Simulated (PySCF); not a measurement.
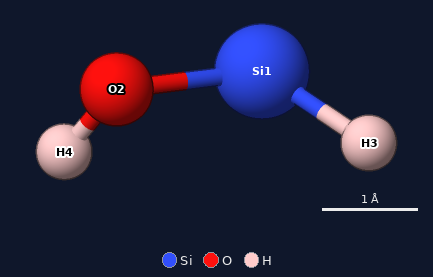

The structure (ball-and-stick view, seen at a tilt; atoms are numbered from 1 in the order of the input). Bond lengths as drawn: H–O 0.96 Å, H–Si 1.51 Å and O–Si 1.67 Å.

**EPR calculation, with input and output: SiH2O**

The run: EPR calculation of SiH2O, multiplicity 3. Method and program: UKS B3LYP, IGLO-III on O Si, pcH-1 on H, non-relativistic, mean-field spin-orbit, GIAO (PySCF 2.14.0).

Input
```
{"job": {"kind": "epr"}, "charge": 0, "multiplicity": 3}
Si     0.652417     0.556545    -0.049089
O     -0.876826     0.052294     0.411276
H      1.743670    -0.480140    -0.052283
H     -1.469270    -0.168421    -0.315911
```

The first line tells a small driver script what to run in PySCF; the rest is the geometry in Å.

Launched with:
```bash
OMP_NUM_THREADS=1 python <driver script> task.json out
```

What the program printed
```
UKS, coarse grid
  cycle   1  E = -365.79932731  |g| = 5.57e-01
  cycle   2  E = -365.22490296  |g| = 1.28e+00
  cycle   3  E = -365.90651439  |g| = 7.97e-02
  cycle   4  E = -365.91006262  |g| = 1.82e-02
  cycle   5  E = -365.91024954  |g| = 4.18e-03
  cycle   6  E = -365.91026284  |g| = 1.20e-03
  cycle   7  E = -365.91026491  |g| = 4.83e-04
UKS, final grid
  cycle   1  E = -365.91023441  |g| = 7.37e-04
  cycle   2  E = -365.91023391  |g| = 1.44e-03
  cycle   3  E = -365.91023464  |g| = 5.83e-05
  cycle   4  E = -365.91023464  |g| = 2.81e-05
internal stability: stable
E = -365.91023464 Eh   <S^2> = 2.0025 (exact 2.0000)
g shifts (ppm)      1          2          3
  rmc          -145       -145       -145
  gc             36         18         28
  oz_so       -2204         54        346
  total       -2313        -73        229
hyperfine (MHz)  atom isotope    a_iso     a_fc   dipolar eigenvalues
    0  29Si    -538.21    -539.66    -77.02     -3.15     80.17
    1   17O     -27.87     -27.82    -18.31      4.31     14.00
    2    1H     186.80     186.79     -7.69      0.58      7.10
    3    1H      21.68      21.66     -8.05     -3.68     11.74
zero-field splitting (cm-1)  D = -0.8552  E = -0.0421  (spin-spin -0.1667, spin-orbit -1.0136)
```

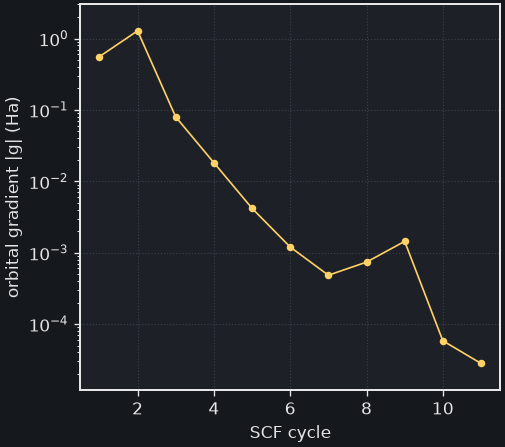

Convergence of the self-consistent field: orbital gradient |g| against the SCF cycle. All cycles printed in the log are drawn one after another.

Key numbers

| quantity | value |
| --- | --- |
| outcome | converged |
| total energy | −365.910235 hartree |
| ⟨S²⟩ | 2.002 |
| isotropic g | 2.0016 |
| hardware | 1 CPU thread, shared host |
| wall time | 8.7 s |
| peak memory | 0.3 GiB |

Hardware used: one thread of Arm Neoverse V2. The machine was shared with other jobs.
